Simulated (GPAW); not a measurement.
# Across a slab of NiTe₂

NiTe₂ (space group P3̄m1, No. 164), with a = 3.901 Å and c = 5.245 Å. An unrelaxed 10.5 Å thick slab with its faces normal to [001] was run with PBE in GPAW. The curves are averages over planes parallel to the faces: above, the electron density less that of free spherical atoms; below, what this does to the electrostatic potential. Grey lines mark the atomic planes; the vacuum lies on both sides. The run is spin-polarised and started ferromagnetic.

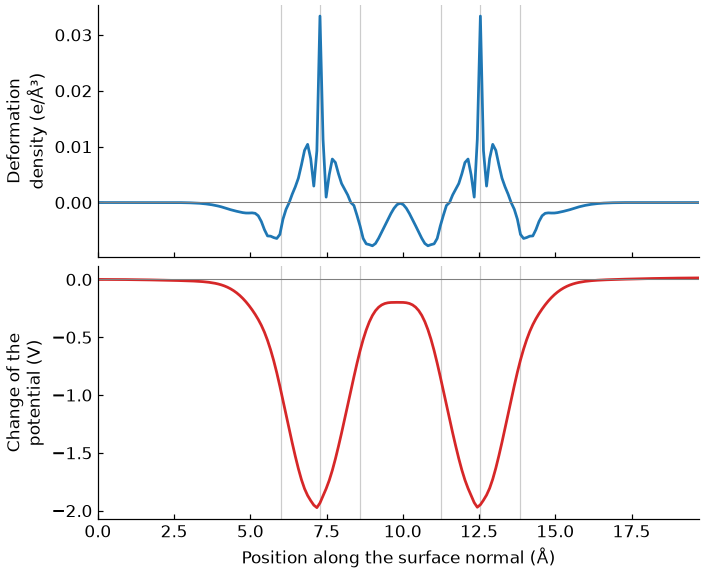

Averaged over the slab the potential changes by −0.94 V. Superposed free atoms alone have a mean inner potential of 19.55 V, so the slab comes to 18.61 V. Free atoms have wide outer clouds; in the solid these are drawn in, which lowers the mean potential. The narrow spikes in the upper curve stem from the immediate surroundings of the nuclei.

Values given without a source come from calculations.

What the underlying runs cost (GPAW, PBE, spin-polarised, NiTe2, cutoff 450 eV), all on 4 MPI ranks of Arm Neoverse V1, shared host:

| run | atoms | k-mesh | wall time |
| --- | --- | --- | --- |
| SCF and density | 3 | 7×7×5 | 15 s |
| slab of the crystal | – | 5×3×1 | 2.1 min |
